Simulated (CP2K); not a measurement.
# N2H (dinitrogen monohydride): UPBE/DZVP-MOLOPT-SR-GTH (core potential)

Aim: the vertical doublet–quartet gap of N2H (dinitrogen monohydride) at UPBE/DZVP-MOLOPT-SR-GTH (core potential), from 2 runs. 

Program for the calculation: CP2K 2026.2.

1 further run of the same task is left out (set aside as unsound or not needed).

## (1) Starting point

The species is N2H (3 atoms), meant as a doublet with charge 0. SMILES: `[N]=N`. The coordinates come from a PBE0-D4/def2-TZVP relaxation.

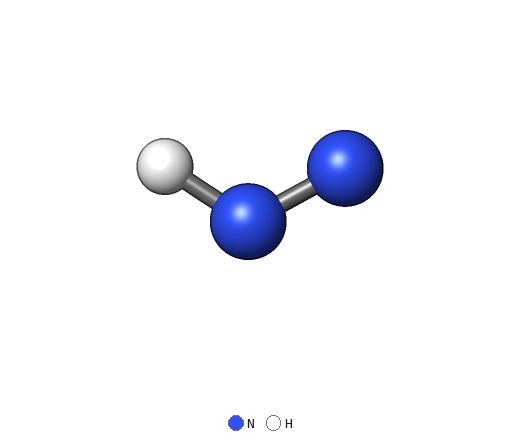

Viewed from a chosen angle; nitrogen blue, hydrogen white.

## (2) The energy at UPBE/DZVP-MOLOPT-SR-GTH (core potential)

Input file job.inp:

```
&GLOBAL
  PROJECT job
  RUN_TYPE ENERGY
  PRINT_LEVEL MEDIUM
&END GLOBAL

&FORCE_EVAL
  METHOD QUICKSTEP
  &DFT
    BASIS_SET_FILE_NAME BASIS_MOLOPT
    POTENTIAL_FILE_NAME GTH_POTENTIALS
    CHARGE 0
    MULTIPLICITY 2
    UKS T
    &QS
      METHOD GPW
      EPS_DEFAULT 1.0E-10
    &END QS
    ! plane-wave cutoff in Ry
    &MGRID
      CUTOFF 400
      REL_CUTOFF 50
      NGRIDS 4
    &END MGRID
    &POISSON
      PERIODIC NONE
      POISSON_SOLVER MULTIPOLE
    &END POISSON
    ! SCF settings
    &SCF
      SCF_GUESS ATOMIC
      EPS_SCF 1.0E-06
      MAX_SCF 50
      &OT ON
        MINIMIZER CG
        PRECONDITIONER FULL_SINGLE_INVERSE
      &END OT
      &OUTER_SCF
        EPS_SCF 1.0E-06
        MAX_SCF 5
      &END OUTER_SCF
    &END SCF
    ! functional
    &XC
      &XC_FUNCTIONAL PBE
      &END XC_FUNCTIONAL
    &END XC
    ! extra output
    &PRINT
      &MOMENTS
        PERIODIC F
        REFERENCE COM
        MAX_MOMENT 1
      &END MOMENTS
      &MO_CUBES
        NLUMO 1
        NHOMO -1
        WRITE_CUBE F
      &END MO_CUBES
      &HIRSHFELD OFF
      &END HIRSHFELD
    &END PRINT
  &END DFT
  &SUBSYS
    &CELL
      ABC [angstrom] 8.2 8.4 7.5
      PERIODIC NONE
    &END CELL
    &COORD
      N      0.710530    -0.606720     0.326180
      N     -0.268660    -0.217710    -0.170100
      H     -0.441870     0.824430    -0.156080
    &END COORD
    &TOPOLOGY
      &CENTER_COORDINATES
      &END CENTER_COORDINATES
    &END TOPOLOGY
    &KIND N
      BASIS_SET DZVP-MOLOPT-SR-GTH-q5
      POTENTIAL GTH-PBE-q5
    &END KIND
    &KIND H
      BASIS_SET DZVP-MOLOPT-SR-GTH-q1
      POTENTIAL GTH-PBE-q1
    &END KIND
  &END SUBSYS
&END FORCE_EVAL
```

Run with:

```sh
$ OMP_NUM_THREADS=1 cp2k.psmp -i job.inp > job.out 2>&1
```

The program printed, cut to the lines that bear on the results:

```text
CP2K| version string:                                       CP2K version 2026.2
[...]
 GLOBAL| Method name                                                        CP2K
[...]
 GLOBAL| Run type                                                         ENERGY
[...]
 DFT| Spin unrestricted (spin-polarized) Kohn-Sham calculation               UKS
 DFT| Multiplicity                                                             2
[...]
 DFT| Charge                                                                   0
[...]
 FUNCTIONAL| PBE:
 QS| Method:                                                                 GPW
[...]
 QS| Density cutoff [a.u.]:                                                200.0
[...]
 QS| Relative density cutoff [a.u.]:                                        25.0
[...]
                             - Atoms:                                          3
[...]
                             - Spherical basis functions:                     31
[...]
 Number of electrons:                                                          6
[...]
     1 OT CG       0.80E-01    1.0     0.15832965       -19.1975649644 -1.92E+01
[...]
    36 OT CG       0.25E+00    1.0     0.00000095       -20.4050256517 -5.41E-11
  *** SCF run converged in    36 steps ***
[...]
  Overlap energy of the core charge distribution:               0.00000049498329
  Self energy of the core charge distribution:                -51.11171163836018
  Core Hamiltonian energy:                                     14.87706414264754
  Hartree energy:                                              21.13517186603959
  Exchange-correlation energy:                                 -5.30555051696258
  Total energy:                                               -20.40502565165234
[...]
                     Mulliken Population Analysis
 #  Atom  Element  Kind  Atomic population (alpha,beta) Net charge  Spin moment
       1     N        1         2.918550     2.210733    -0.129283     0.707817
       2     N        1         2.571646     2.428088     0.000266     0.143559
       3     H        2         0.509803     0.361180     0.129017     0.148624
 # Total charge and spin        6.000000     5.000000     0.000000     1.000000
[...]
  Dipole moment [Debye]
    X= -0.8097952E+00 Y=  0.1776334E+01 Z= -0.2585431E+00  Total=      1.9692577
[...]
 HOMO - LUMO gap [eV] :    6.711078
 ENERGY| Total FORCE_EVAL ( QS ) energy [hartree]            -20.405025651652345
[...]
```

It took 62 s on 1 thread of Arm Neoverse V1, shared host; peak memory 0.61 GiB.

## (3) The quartet

Input file qs.inp:

```
&GLOBAL
 PROJECT qs
 RUN_TYPE ENERGY
 PRINT_LEVEL MEDIUM
&END GLOBAL
&FORCE_EVAL
 METHOD QS
 &DFT
  BASIS_SET_FILE_NAME BASIS_MOLOPT
  POTENTIAL_FILE_NAME GTH_POTENTIALS
  MULTIPLICITY 4
  SPIN_POLARIZED T
  &QS
   METHOD GPW
   EPS_DEFAULT 1.0E-10
  &END QS
  &MGRID
   CUTOFF 400
   REL_CUTOFF 50
   NGRIDS 4
  &END MGRID
  &POISSON
   PERIODIC NONE
   POISSON_SOLVER MULTIPOLE
  &END POISSON
  ! self-consistent field
  &SCF
   SCF_GUESS ATOMIC
   EPS_SCF 1.0E-06
   MAX_SCF 50
   &OT
    MINIMIZER DIIS
    PRECONDITIONER FULL_SINGLE_INVERSE
   &END OT
   &OUTER_SCF
    EPS_SCF 1.0E-06
    MAX_SCF 5
   &END OUTER_SCF
  &END SCF
  &XC
   &XC_FUNCTIONAL PBE
   &END XC_FUNCTIONAL
  &END XC
  ! extra output
  &PRINT
   &MOMENTS
    PERIODIC F
    REFERENCE COM
    MAX_MOMENT 1
   &END MOMENTS
   &MO_CUBES
    NLUMO 1
    NHOMO -1
    WRITE_CUBE F
   &END MO_CUBES
   &HIRSHFELD OFF
   &END HIRSHFELD
  &END PRINT
 &END DFT
 &SUBSYS
  &CELL
   ABC 8.2 8.4 7.5
   PERIODIC NONE
  &END CELL
  &COORD
   N      0.710530    -0.606720     0.326180
   N     -0.268660    -0.217710    -0.170100
   H     -0.441870     0.824430    -0.156080
  &END COORD
  &TOPOLOGY
   &CENTER_COORDINATES
   &END CENTER_COORDINATES
  &END TOPOLOGY
  &KIND N
   BASIS_SET DZVP-MOLOPT-SR-GTH-q5
   POTENTIAL GTH-PBE-q5
  &END KIND
  &KIND H
   BASIS_SET DZVP-MOLOPT-SR-GTH-q1
   POTENTIAL GTH-PBE-q1
  &END KIND
 &END SUBSYS
&END FORCE_EVAL
```

Run with:

```sh
$ OMP_NUM_THREADS=1 cp2k.psmp -i qs.inp -o qs.out
```

The program printed, cut to the lines that bear on the results:

```text
CP2K| version string:                                       CP2K version 2026.2
[...]
 GLOBAL| Method name                                                        CP2K
[...]
 GLOBAL| Run type                                                         ENERGY
[...]
 DFT| Spin unrestricted (spin-polarized) Kohn-Sham calculation               UKS
 DFT| Multiplicity                                                             4
[...]
 DFT| Charge                                                                   0
[...]
 FUNCTIONAL| PBE:
 QS| Method:                                                                 GPW
[...]
 QS| Density cutoff [a.u.]:                                                200.0
[...]
 QS| Relative density cutoff [a.u.]:                                        25.0
[...]
                             - Atoms:                                          3
[...]
                             - Spherical basis functions:                     31
[...]
 Number of electrons:                                                          7
[...]
     1 OT DIIS     0.80E-01    1.0     0.15239051       -19.0427562546 -1.90E+01
[...]
    41 OT DIIS     0.80E-01    1.1     0.00000080       -20.1852738861 -7.67E-11
  *** SCF run converged in    41 steps ***
[...]
  Overlap energy of the core charge distribution:               0.00000049498329
  Self energy of the core charge distribution:                -51.11171163836018
  Core Hamiltonian energy:                                     15.27350132790129
  Hartree energy:                                              21.02985576912638
  Exchange-correlation energy:                                 -5.37691983975162
  Total energy:                                               -20.18527388610084
[...]
                     Mulliken Population Analysis
 #  Atom  Element  Kind  Atomic population (alpha,beta) Net charge  Spin moment
       1     N        1         3.471228     1.630289    -0.101517     1.840940
       2     N        1         3.031718     1.998981    -0.030699     1.032737
       3     H        2         0.497053     0.370730     0.132216     0.126323
 # Total charge and spin        7.000000     4.000000     0.000000     3.000000
[...]
  Dipole moment [Debye]
    X= -0.6436378E+00 Y=  0.9132270E+00 Z= -0.2580178E+00  Total=      1.1466588
[...]
 HOMO - LUMO gap [eV] :    1.052448
 ENERGY| Total FORCE_EVAL ( QS ) energy [hartree]            -20.185273886100845
[...]
```

Wall time 99 s (1 thread of Arm Neoverse V1, shared host); peak memory 0.61 GiB.

## (4) Summary of results

Level: UPBE/DZVP-MOLOPT-SR-GTH (core potential).

```
                                        quantity         value
                           doublet: total energy  -20.40503 Eh
                          doublet: dipole moment        1.97 D
     doublet: HOMO energy (highest over α and β)      -4.59 eV
      doublet: LUMO energy (lowest over α and β)      -2.60 eV
                                   doublet: ⟨S²⟩         0.753
                           quartet: total energy  -20.18527 Eh
                          quartet: dipole moment        1.15 D
     quartet: HOMO energy (highest over α and β)      -3.14 eV
                                   quartet: ⟨S²⟩         3.756
vertical energy of the quartet above the doublet      5.980 eV
```

In words: At this shape the quartet lies 5.98 eV (138 kcal/mol) above the doublet.
